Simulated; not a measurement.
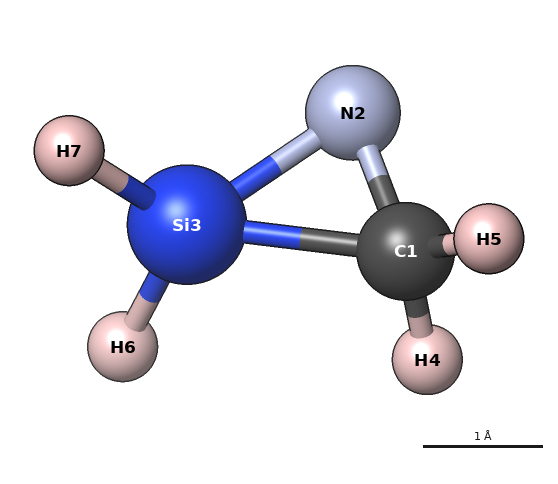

The atoms are numbered. State: neutral, doublet. Computed geometry: PBE0-D4/def2-TZVP optimisation. No frequency run is at hand to confirm it as a minimum.

Give the bond lengths.

| bond | length (Å) | order |
| --- | --- | --- |
| C1–N2 | 1.410 | single |
| C1–Si3 | 1.875 | single |
| C1–H4 | 1.103 | single |
| C1–H5 | 1.090 | single |
| N2–Si3 | 1.732 | single |
| Si3–H6 | 1.479 | single |
| Si3–H7 | 1.476 | single |

Run time: the PBE0-D4/def2-TZVP relaxation behind this (7 atoms in its input) took 41 s of wall time on 2 threads of Arm Neoverse V1. The host was shared, so the time is rough. The program was a development build.
